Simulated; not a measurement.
## Single-point calculation, with input and output: SiF3

System: SiF3, multiplicity 2.
Method: CCSD(T)/def2-SVP, UHF.

The geometry was optimised with wB97X-V/def2-SVP.

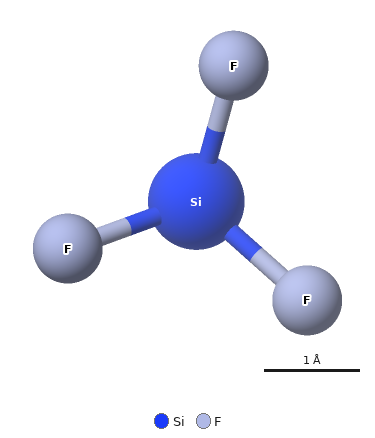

*The structure (ball-and-stick view, seen on its broad side).*

Bond lengths as drawn: F–Si 1.61 Å.

## Results in brief

- outcome: converged
- total energy: −587.694130 hartree
- SCF energy: −587.048375 hartree
- MP2 energy: −587.677817 hartree
- CCSD energy: −587.684428 hartree
- correlation energy: −0.645756 hartree
- (T) correction: −0.009703 hartree
- basis functions: 60
- T1 diagnostic: 0.014
- ⟨S²⟩: 0.752
- SCF solution under orbital rotations: stable
- hardware: 1 thread of Arm Neoverse V1, 24 GiB of memory available, shared host
- wall time: 2.8 s
- peak memory: 0.17 GiB

## Input
```yaml
crystal:
  periodic: [false, false, false]
  atoms:
    - symbol: Si
      position_ang: [0.074935, 0.463073, -0.150979]
    - symbol: F
      position_ang: [-1.036505, 0.912377, -1.227145]
    - symbol: F
      position_ang: [1.521956, 0.665348, -0.829598]
    - symbol: F
      position_ang: [-0.022385, 1.471202, 1.101822]
basis:
  gaussian:
    orbitals: def2-SVP
magnetization:
  spin_polarized: true
  initial_magnetization: 1
scf:
  omitted_lower_state_checks: [cluster_reference, increment]
correlation:
  method: ccsd_t
  frozen_orbitals: {F: 1, Si: 5}
```

Launch command:
```bash
dft run job.yaml --threads 1 --pin off --max-ram 3480MiB --events-out events.jsonl --progress --plain --runs-dir runs
```

## What the program printed
```
Functional definition: HF
  name "HF"
  exchange = exact_x
  correlation = 0
these checks for a lower state are left out or cut short: cluster_reference, increment
550 factors; integrals over basis functions are off by at most 4.3e-4 eV
mean field evaluation 1: about -15971.3639 eV, gradient 2.7e1 eV
mean field evaluation 2: about -15971.3717 eV, gradient 2.7e1 eV
mean field evaluation 4: about -15974.3416 eV, gradient 2.0e0 eV
mean field evaluation 8: about -15974.3990 eV, gradient 2.6e-1 eV
mean field evaluation 16: about -15974.4001 eV, gradient 2.3e-6 eV
mean field -15974.40006609 eV, -587.0483745916 hartree, gradient 2.3e-6 eV, S^2 0.752145; 0 other end points of the search recorded, 0 dependent functions left out
8 core orbitals not correlated: weight in the atoms' cores, before any rotation towards them, 1.000 or more for the frozen orbitals, at most 0.000 for the correlated occupied ones
reference -15974.40006609 eV, -587.0483745916 hartree; 13, 12 occupied and 39, 40 virtual orbitals, 550 factors
second order -17.12800670 eV of doubles, -0.00000000 eV of singles
cycle   1  -16.89082696 eV  change    2.4e-1 eV  update   9.4e-2
cycle   2  -17.22057958 eV  change   -3.3e-1 eV  update   2.6e-2
cycle   3  -17.31544409 eV  change   -9.5e-2 eV  update   1.5e-2
cycle   4  -17.31078864 eV  change    4.7e-3 eV  update   3.6e-3
cycle   5  -17.30711356 eV  change    3.7e-3 eV  update   1.6e-3
cycle   6  -17.30766787 eV  change   -5.5e-4 eV  update   5.4e-4
cycle   7  -17.30786680 eV  change   -2.0e-4 eV  update   1.9e-4
cycle   8  -17.30786267 eV  change    4.1e-6 eV  update   5.8e-5
cycle   9  -17.30788220 eV  change   -2.0e-5 eV  update   2.1e-5
perturbative correction -0.26402952 eV, -0.0097029058 hartree
Total energy: -15991.97197781 eV, -587.6941304367 hartree
Checks for a lower state left out: cluster_reference, increment
```
